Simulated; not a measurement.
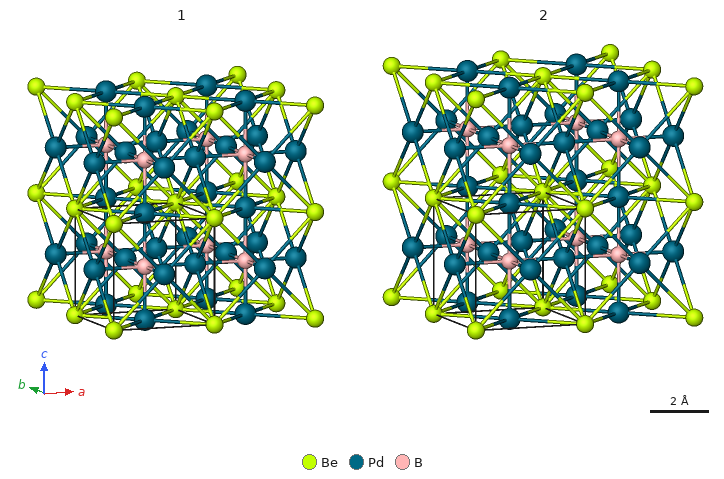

Two geometries of crystalline BeBPd₃ (a generated structure, set up in Pm-3m), drawn at one scale. One is the start of a relaxation, the other its converged end. Style: ball-and-stick. Shown: the cell of the calculation, repeated 2 × 2 × 2 with one cell outlined, slightly off an axis.

Computed with an electronic-structure code, DFT, PAW plane waves, r2SCAN. Settings: plane-wave cutoff 500 eV; k-point mesh 9 × 9 × 9; occupations fermi dirac; smearing width 0.1 eV; no spin polarisation; cell and atoms relaxed; force threshold 0.03 eV/Å; at most 60 steps.

Q: Which one is relaxed?

A: Structure 2 is the relaxed one. The start is a swapped structure. After 4 accepted moves (5 points after the start) the energy has fallen by 538 meV per atom. All forces vanish by symmetry, so only the cell relaxes. Pressure: 74.19 GPa at the start and 0.04 GPa at the end. The SCF was repeated once at an unchanged geometry on a basis and grid sized afresh for the cell, which shifted the energy by 5.1 meV per atom at most. No atom moves by more than 0.005 Å relative to the cell. The drawn cell changes as follows: a = b = c 3.746 → 4.065 Å (+8.5 %); the volume changes by +27.8 %. Near-neighbour distances that change, for instance: Be–Pd 2.649 → 2.875 Å, Pd–Pd 2.649 → 2.875 Å, B–Pd 1.873 → 2.033 Å. The space group stays Pm-3m (No. 221). The run took 49 s on 2 threads of Arm Neoverse V1 (shared host), peak memory 0.52 GiB.
